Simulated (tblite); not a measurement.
Run report: C7H13NOSi, geometry relaxation (part 1 of 4)

C7H13NOSi, computed with GFN2-xTB geometry optimisation, gas phase (tblite 0.8.0).

It belongs to a series of runs on one base structure; here: H on Si replaced by iPr.

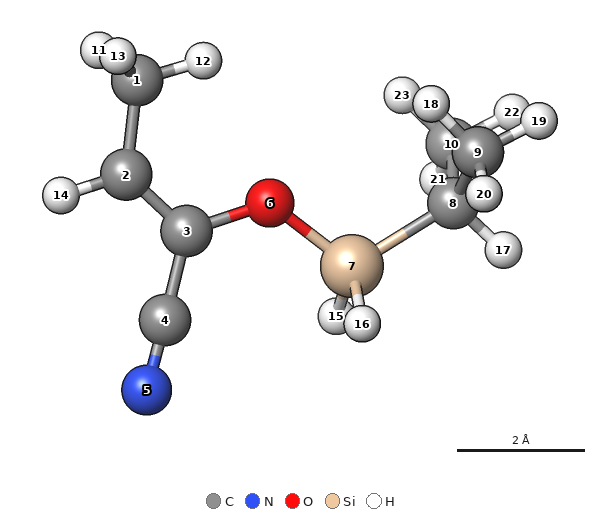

Fig. 1: The input geometry (ball-and-stick view, seen at a tilt; atoms are numbered from 1 in the order of the input). Bond lengths as drawn: C–C 1.33 to 1.54 Å, C–H 1.09 to 1.10 Å, C–N 1.15 Å, C–O 1.41 Å, C–Si 1.90 Å, H–Si 1.48 to 1.49 Å and O–Si 1.66 Å.

Input:
```
{"job": {"kind": "relax", "xc": "GFN2-xTB", "basis": "xTB"}, "charge": 0, "multiplicity": 1}
C      2.738700    -0.986500     1.494200
C      2.889300     0.344900     0.809700
C      1.958600     0.975900     0.107900
C      2.271700     2.259600    -0.490700
N      2.538000     3.277300    -0.946000
O      0.692900     0.382000    -0.040500
Si    -0.568500     1.049000    -0.892300
C     -2.106400    -0.071900    -0.844500
C     -2.660800    -0.282900     0.568800
C     -1.880300    -1.440400    -1.508200
H      3.460400    -1.695100     1.098000
H      1.730800    -1.418400     1.359500
H      2.900200    -0.872500     2.579800
H      3.880000     0.797500     0.934100
H     -0.160100     1.250200    -2.297800
H     -0.920800     2.360500    -0.282200
H     -2.878100     0.451800    -1.429200
H     -1.949000    -0.808500     1.209700
H     -3.587400    -0.869300     0.547800
H     -2.898300     0.680200     1.049700
H     -1.542800    -1.317600    -2.545000
H     -2.801600    -2.024300    -1.528100
H     -1.111300    -2.014400    -0.964800
```

The first line tells a small driver script what to run in tblite; the rest is the geometry in Å.

Machine: 1 CPU thread, shared host.

Launch command:
```bash
OMP_NUM_THREADS=1 python <driver script> task.json out
```

Log:
```
step      E/eV     max force
  0    -824.98752    1.493
  1    -825.05053    1.709
  2    -825.07725    2.305
  3    -825.10708    0.908
  4    -825.11964    0.279
  5    -825.12433    0.182
  6    -825.12873    0.191
  7    -825.13268    0.168
  8    -825.13620    0.133
  9    -825.13832    0.107
 10    -825.13999    0.128
 11    -825.14164    0.121
 12    -825.14328    0.088
 13    -825.14473    0.089
 14    -825.14601    0.086
 15    -825.14724    0.095
 16    -825.14845    0.084
 17    -825.14965    0.103
 18    -825.15096    0.131
 19    -825.15260    0.124
 20    -825.15458    0.133
 21    -825.15655    0.104
 22    -825.15820    0.101
 23    -825.15963    0.119
 24    -825.16097    0.094
 25    -825.16214    0.088
 26    -825.16302    0.057
 27    -825.16369    0.054
 28    -825.16429    0.055
 29    -825.16493    0.069
 30    -825.16563    0.067
 31    -825.16639    0.070
 32    -825.16714    0.066
 33    -825.16773    0.048
 34    -825.16816    0.048
 35    -825.16857    0.042
 36    -825.16910    0.055
 37    -825.16989    0.067
 38    -825.17090    0.076
 39    -825.17194    0.070
 40    -825.17281    0.066
 41    -825.17355    0.059
 42    -825.17432    0.071
 43    -825.17536    0.076
 44    -825.17687    0.097
 45    -825.17899    0.117
 46    -825.18149    0.101
 47    -825.18363    0.083
 48    -825.18514    0.080
 49    -825.18618    0.082
 50    -825.18687    0.058
 51    -825.18737    0.053
 52    -825.18778    0.042
 53    -825.18816    0.043
 54    -825.18856    0.053
 55    -825.18891    0.044
 56    -825.18922    0.037
 57    -825.18950    0.037
 58    -825.18985    0.049
 59    -825.19015    0.038
 60    -825.19032    0.020
 61    -825.19038    0.015
 62    -825.19041    0.014
 63    -825.19045    0.012
 64    -825.19048    0.011
 65    -825.19050    0.011
 66    -825.19051    0.007
```

Trajectory as extended XYZ (Å, eV, eV/Å), 36 of the 67 frames kept, from step=0 to step=66:
```
23
Properties=species:S:1:pos:R:3:forces:R:3 step=0 energy=-824.98752
C     2.7387   -0.9865    1.4942   -0.6930   0.1640   0.1520
C     2.8893    0.3449    0.8097    1.0230  -0.6220   0.7470
C     1.9586    0.9759    0.1079   -1.3270   0.2150  -0.6500
C     2.2717    2.2596   -0.4907   -0.5370  -0.9830   0.3900
N     2.5380    3.2773   -0.9460   -0.0060  -0.1440   0.0550
O     0.6929    0.3820   -0.0405    0.6750   1.1760  -0.4160
Si   -0.5685    1.0490   -0.8923    0.2730   0.3110   0.1420
C    -2.1064   -0.0719   -0.8445   -0.0730  -0.4870   0.1410
C    -2.6608   -0.2829    0.5688   -0.1900   0.3050   0.2350
C    -1.8803   -1.4404   -1.5082    0.3770   0.0630  -0.0510
H     3.4604   -1.6951    1.0980    0.1280   0.0350   0.0530
H     1.7308   -1.4184    1.3595    0.4330   0.3620  -0.0640
H     2.9002   -0.8725    2.5798    0.0850  -0.0220  -0.4600
H     3.8800    0.7975    0.9341   -0.4570  -0.0530  -0.1510
H    -0.1601    1.2502   -2.2978   -0.0020  -0.0470   0.2120
H    -0.9208    2.3605   -0.2822    0.1360  -0.3270  -0.1300
H    -2.8781    0.4518   -1.4292    0.1830  -0.0590   0.1200
H    -1.9490   -0.8085    1.2097   -0.0350   0.0770  -0.1790
H    -3.5874   -0.8693    0.5478    0.2070   0.0840  -0.0760
H    -2.8983    0.6802    1.0497    0.1380  -0.3290  -0.2170
H    -1.5428   -1.3176   -2.5450   -0.0540  -0.0130   0.2730
H    -2.8016   -2.0243   -1.5281    0.0630   0.0510   0.0790
H    -1.1113   -2.0144   -0.9648   -0.3480   0.2410  -0.2050
23
Properties=species:S:1:pos:R:3:forces:R:3 step=2 energy=-825.07725
C     2.7242   -0.9835    1.4977    0.3290  -0.0130  -0.1310
C     2.9002    0.3358    0.8197   -0.7230   0.2600  -0.3710
C     1.9379    0.9723    0.1011    0.8330  -0.1220   0.3700
C     2.2598    2.2486   -0.4877   -0.6810  -2.0220   0.8720
N     2.5333    3.2553   -0.9364    0.3410   1.2150  -0.5480
O     0.7087    0.4161   -0.0540   -0.2330   0.3280  -0.2740
Si   -0.5625    1.0576   -0.8890   -0.1190   0.0210  -0.0570
C    -2.1069   -0.0841   -0.8397    0.1810   0.0880   0.1120
C    -2.6650   -0.2768    0.5742    0.0970  -0.1860  -0.1030
C    -1.8724   -1.4389   -1.5092   -0.1930   0.0150   0.0430
H     3.4624   -1.6927    1.1010   -0.1050   0.1460   0.1410
H     1.7404   -1.4079    1.3567   -0.2180   0.1030  -0.1290
H     2.9029   -0.8734    2.5674    0.0620  -0.0090  -0.0180
H     3.8698    0.7975    0.9300   -0.0450   0.0820  -0.0670
H    -0.1601    1.2488   -2.2912    0.0110  -0.0220   0.1000
H    -0.9167    2.3510   -0.2859    0.0520  -0.0670  -0.0140
H    -2.8719    0.4495   -1.4252    0.1780  -0.0810   0.1040
H    -1.9501   -0.8060    1.2043    0.0010   0.0380  -0.0580
H    -3.5816   -0.8669    0.5456    0.0130   0.0020  -0.0300
H    -2.8945    0.6726    1.0440    0.0160   0.1330  -0.0020
H    -1.5438   -1.3176   -2.5378    0.0520   0.0510  -0.0130
H    -2.7985   -2.0222   -1.5256    0.1210   0.0630   0.0480
H    -1.1204   -2.0080   -0.9702    0.0290  -0.0220   0.0240
23
Properties=species:S:1:pos:R:3:forces:R:3 step=4 energy=-825.11964
C     2.7281   -0.9820    1.4942   -0.0590  -0.0040  -0.0170
C     2.8915    0.3355    0.8181    0.0830  -0.0480   0.0640
C     1.9464    0.9681    0.1061   -0.0960  -0.0710   0.0080
C     2.2488    2.2289   -0.4800    0.0410   0.0290   0.0090
N     2.5312    3.2463   -0.9327   -0.1010  -0.2440   0.0890
O     0.7073    0.4343   -0.0649   -0.1040   0.0040  -0.0460
Si   -0.5647    1.0607   -0.8903   -0.1330   0.0290  -0.1080
C    -2.1015   -0.0848   -0.8353    0.1190   0.0590   0.0200
C    -2.6633   -0.2797    0.5727    0.0480   0.0250  -0.0240
C    -1.8750   -1.4377   -1.5082    0.0480   0.0480   0.0300
H     3.4606   -1.6881    1.1055    0.0540  -0.0040   0.0100
H     1.7369   -1.4017    1.3521   -0.0710   0.1080  -0.0900
H     2.9056   -0.8736    2.5637    0.0480   0.0140   0.0130
H     3.8639    0.7995    0.9265   -0.1010   0.0510  -0.0660
H    -0.1598    1.2477   -2.2867    0.0070  -0.0040  -0.0100
H    -0.9142    2.3469   -0.2871   -0.0090   0.0580   0.0290
H    -2.8647    0.4466   -1.4210    0.1180  -0.0210   0.0660
H    -1.9500   -0.8045    1.2015    0.0680  -0.0330   0.0290
H    -3.5799   -0.8664    0.5440   -0.0260  -0.0320  -0.0360
H    -2.8929    0.6742    1.0421    0.0320   0.0320  -0.0360
H    -1.5425   -1.3159   -2.5362    0.0290   0.0520  -0.0030
H    -2.7947   -2.0201   -1.5234   -0.0400  -0.0060   0.0380
H    -1.1218   -2.0071   -0.9708    0.0410  -0.0400   0.0280
23
Properties=species:S:1:pos:R:3:forces:R:3 step=6 energy=-825.12873
C     2.7267   -0.9821    1.4928   -0.0270  -0.0650   0.0680
C     2.8918    0.3321    0.8209   -0.1580   0.0470  -0.0960
C     1.9426    0.9623    0.1080   -0.0520  -0.1510   0.0740
C     2.2459    2.2187   -0.4746    0.0130  -0.1000   0.0630
N     2.5258    3.2334   -0.9283   -0.0090   0.0850  -0.0550
O     0.7010    0.4411   -0.0714   -0.0810  -0.1220   0.0320
Si   -0.5715    1.0647   -0.8962    0.0380   0.0980  -0.0080
C    -2.0936   -0.0832   -0.8323   -0.0070  -0.0640   0.0120
C    -2.6602   -0.2798    0.5718    0.0160   0.0070   0.0580
C    -1.8730   -1.4354   -1.5063    0.0700  -0.0400   0.0060
H     3.4627   -1.6867    1.1078    0.0180  -0.0320  -0.0090
H     1.7316   -1.3929    1.3451   -0.0130   0.0760  -0.0510
H     2.9092   -0.8731    2.5625   -0.0020  -0.0080   0.0000
H     3.8568    0.8038    0.9215    0.0240   0.0770  -0.0290
H    -0.1592    1.2472   -2.2863    0.0050   0.0160  -0.0930
H    -0.9140    2.3488   -0.2860   -0.0320   0.0730   0.0160
H    -2.8556    0.4447   -1.4160    0.0220   0.0380  -0.0030
H    -1.9464   -0.8055    1.2018    0.0230  -0.0080   0.0180
H    -3.5797   -0.8675    0.5411    0.0620   0.0210  -0.0350
H    -2.8902    0.6763    1.0392    0.0350  -0.0120  -0.0300
H    -1.5404   -1.3123   -2.5354    0.0140   0.0320   0.0300
H    -2.7948   -2.0188   -1.5203    0.0190   0.0490   0.0320
H    -1.1203   -2.0089   -0.9697    0.0200  -0.0180   0.0030
23
Properties=species:S:1:pos:R:3:forces:R:3 step=8 energy=-825.13620
C     2.7250   -0.9854    1.4943    0.0310   0.0010   0.0050
C     2.8868    0.3287    0.8211   -0.0720   0.0090  -0.0420
C     1.9318    0.9501    0.1115   -0.0430  -0.0020  -0.0100
C     2.2454    2.2067   -0.4672   -0.0670  -0.0410  -0.0050
N     2.5182    3.2215   -0.9256    0.0060   0.0430  -0.0230
O     0.6881    0.4372   -0.0748   -0.0060  -0.1120   0.0620
Si   -0.5760    1.0748   -0.9029    0.1080   0.0590   0.0510
C    -2.0856   -0.0844   -0.8287   -0.0290  -0.0280  -0.0040
C    -2.6549   -0.2802    0.5739    0.0290  -0.0120   0.0260
C    -1.8670   -1.4357   -1.5036    0.0290  -0.0320   0.0050
H     3.4655   -1.6874    1.1094   -0.0550  -0.0340  -0.0040
H     1.7246   -1.3797    1.3347    0.0440  -0.0050   0.0190
H     2.9122   -0.8732    2.5625   -0.0540  -0.0340   0.0090
H     3.8493    0.8127    0.9140   -0.0430   0.0130  -0.0180
H    -0.1583    1.2481   -2.2930   -0.0080   0.0350  -0.0770
H    -0.9163    2.3567   -0.2836   -0.0250   0.0490  -0.0170
H    -2.8451    0.4455   -1.4113   -0.0460   0.0290  -0.0340
H    -1.9411   -0.8072    1.2039   -0.0120   0.0140   0.0200
H    -3.5753   -0.8673    0.5359    0.0840   0.0330  -0.0040
H    -2.8852    0.6784    1.0348    0.0290  -0.0210   0.0090
H    -1.5370   -1.3063   -2.5328    0.0160  -0.0050   0.0340
H    -2.7934   -2.0141   -1.5149    0.0620   0.0520   0.0120
H    -1.1163   -2.0126   -0.9679    0.0220  -0.0090  -0.0130
23
Properties=species:S:1:pos:R:3:forces:R:3 step=9 energy=-825.13832
C     2.7250   -0.9865    1.4950    0.0270   0.0310  -0.0220
C     2.8842    0.3278    0.8203   -0.0120  -0.0080  -0.0050
C     1.9271    0.9464    0.1122   -0.0290   0.0360  -0.0290
C     2.2445    2.2035   -0.4656   -0.1000  -0.0040  -0.0390
N     2.5159    3.2188   -0.9253   -0.0020  -0.0220   0.0110
O     0.6837    0.4321   -0.0738    0.0140  -0.0570   0.0430
Si   -0.5752    1.0791   -0.9040    0.0710   0.0090   0.0350
C    -2.0838   -0.0851   -0.8279    0.0050   0.0290  -0.0140
C    -2.6526   -0.2804    0.5751    0.0400   0.0000  -0.0090
C    -1.8644   -1.4364   -1.5027    0.0180   0.0090   0.0130
H     3.4652   -1.6887    1.1096   -0.0640  -0.0290  -0.0020
H     1.7234   -1.3760    1.3320    0.0470  -0.0330   0.0360
H     2.9118   -0.8739    2.5631   -0.0580  -0.0360   0.0060
H     3.8462    0.8158    0.9114   -0.0720  -0.0090  -0.0180
H    -0.1583    1.2493   -2.2971   -0.0150   0.0360  -0.0280
H    -0.9178    2.3607   -0.2831   -0.0090   0.0290  -0.0290
H    -2.8432    0.4465   -1.4107   -0.0390   0.0020  -0.0210
H    -1.9396   -0.8076    1.2053   -0.0060   0.0130   0.0240
H    -3.5722   -0.8666    0.5343    0.0570   0.0160   0.0090
H    -2.8831    0.6786    1.0337    0.0260  -0.0120   0.0240
H    -1.5356   -1.3046   -2.5314    0.0230  -0.0170   0.0210
H    -2.7919   -2.0117   -1.5131    0.0490   0.0260   0.0050
H    -1.1143   -2.0141   -0.9675    0.0260  -0.0080  -0.0110
23
Properties=species:S:1:pos:R:3:forces:R:3 step=11 energy=-825.14164
C     2.7257   -0.9864    1.4950   -0.0200   0.0180  -0.0220
C     2.8794    0.3270    0.8183    0.0360  -0.0110   0.0240
C     1.9196    0.9426    0.1121   -0.0100   0.0150  -0.0180
C     2.2372    2.1995   -0.4661   -0.1020   0.0300  -0.0570
N     2.5129    3.2146   -0.9245   -0.0160  -0.0650   0.0290
O     0.6785    0.4218   -0.0698   -0.0030   0.0330  -0.0100
Si   -0.5706    1.0845   -0.9039   -0.0330  -0.0480  -0.0210
C    -2.0807   -0.0836   -0.8281    0.0540   0.0750  -0.0130
C    -2.6470   -0.2801    0.5760    0.0380   0.0280  -0.0330
C    -1.8593   -1.4363   -1.5006    0.0180   0.0600   0.0130
H     3.4614   -1.6925    1.1094   -0.0320  -0.0150  -0.0040
H     1.7246   -1.3735    1.3309    0.0000  -0.0610   0.0350
H     2.9078   -0.8770    2.5642   -0.0330  -0.0160  -0.0030
H     3.8384    0.8195    0.9070   -0.0390  -0.0030  -0.0120
H    -0.1591    1.2532   -2.3036   -0.0160   0.0320   0.0650
H    -0.9201    2.3677   -0.2844    0.0270  -0.0140  -0.0440
H    -2.8428    0.4477   -1.4112    0.0060  -0.0370   0.0120
H    -1.9375   -0.8075    1.2088    0.0260   0.0070   0.0150
H    -3.5652   -0.8651    0.5328    0.0050  -0.0150   0.0150
H    -2.8786    0.6783    1.0339    0.0220   0.0120   0.0360
H    -1.5321   -1.3035   -2.5287    0.0370  -0.0200  -0.0130
H    -2.7874   -2.0073   -1.5104    0.0110  -0.0160   0.0010
H    -1.1099   -2.0165   -0.9675    0.0270   0.0110   0.0030
23
Properties=species:S:1:pos:R:3:forces:R:3 step=13 energy=-825.14473
C     2.7249   -0.9859    1.4941   -0.0560  -0.0420   0.0110
C     2.8745    0.3261    0.8168   -0.0070   0.0060   0.0020
C     1.9119    0.9386    0.1116   -0.0120  -0.0280   0.0060
C     2.2213    2.1943   -0.4692   -0.0230   0.0150  -0.0180
N     2.5090    3.2077   -0.9227   -0.0260   0.0070  -0.0140
O     0.6729    0.4149   -0.0673   -0.0460   0.0280  -0.0270
Si   -0.5675    1.0878   -0.9047   -0.0690  -0.0220  -0.0320
C    -2.0744   -0.0786   -0.8285    0.0090  -0.0040   0.0090
C    -2.6389   -0.2779    0.5755    0.0040   0.0220   0.0160
C    -1.8527   -1.4327   -1.4978    0.0220   0.0160  -0.0140
H     3.4551   -1.6970    1.1091    0.0120   0.0030  -0.0110
H     1.7256   -1.3751    1.3320   -0.0610  -0.0640   0.0130
H     2.9015   -0.8814    2.5646    0.0020   0.0110  -0.0040
H     3.8285    0.8237    0.9016    0.0430   0.0190   0.0040
H    -0.1610    1.2595   -2.3055    0.0030   0.0280   0.0700
H    -0.9202    2.3732   -0.2892    0.0450  -0.0290  -0.0410
H    -2.8418    0.4465   -1.4107    0.0270  -0.0240   0.0170
H    -1.9336   -0.8065    1.2127    0.0490   0.0140  -0.0190
H    -3.5566   -0.8642    0.5321    0.0020  -0.0070   0.0070
H    -2.8722    0.6785    1.0366    0.0180   0.0230   0.0280
H    -1.5258   -1.3037   -2.5263    0.0370  -0.0070  -0.0240
H    -2.7812   -2.0033   -1.5074    0.0090  -0.0100   0.0040
H    -1.1040   -2.0175   -0.9675    0.0180   0.0460   0.0170
```

The GFN2-xTB geometry optimisation behind this (23 atoms in its input) took 0.71 s on one thread of Arm Neoverse V1, with a peak memory of 0.16 GiB. The machine was shared with other jobs.
